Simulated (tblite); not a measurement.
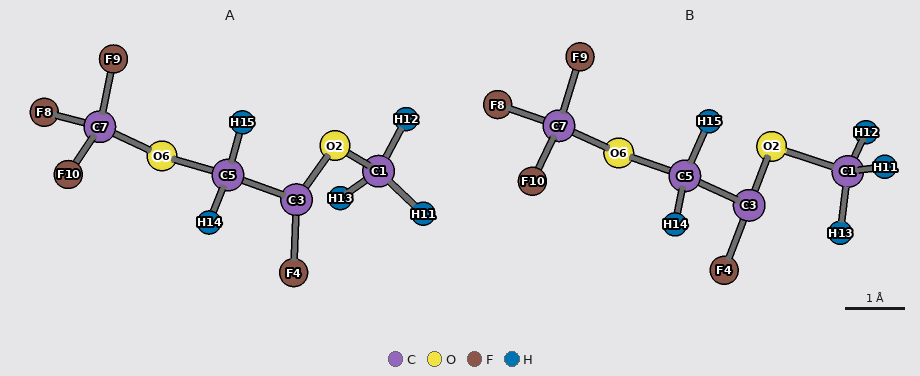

Two geometries of C4H5F4O2 (multiplicity 2), drawn at one scale. One is the start of a relaxation, the other its converged end. A ball-and-stick model, seen at a tilt.

Theory: tblite, GFN2-xTB geometry optimisation, gas phase. 

Q: Which geometry has the lower energy?

A: Structure A is the relaxed one. H11 moves most after the best rigid fit: 1.10 Å. By element the largest moves are H 1.10 Å, F 0.75 Å, O 0.68 Å, C 0.39 Å. Some distances before and after: C5–O6 1.384 → 1.480 Å, O6–C7 1.385 → 1.312 Å, O2–C3 1.413 → 1.345 Å, C7–F8 1.388 → 1.327 Å. Bond angles that change, for instance: C1–O2–C3 102.8° → 118.0°, O2–C3–F4 108.3° → 115.9°, O2–C3–C5 111.2° → 118.7°. Groups turn about O2–C3 by about 55°. After 105 geometry steps the energy has fallen by 1.073 eV. Cost: 0.68 s on 1 thread of Arm Neoverse V1 (shared host).
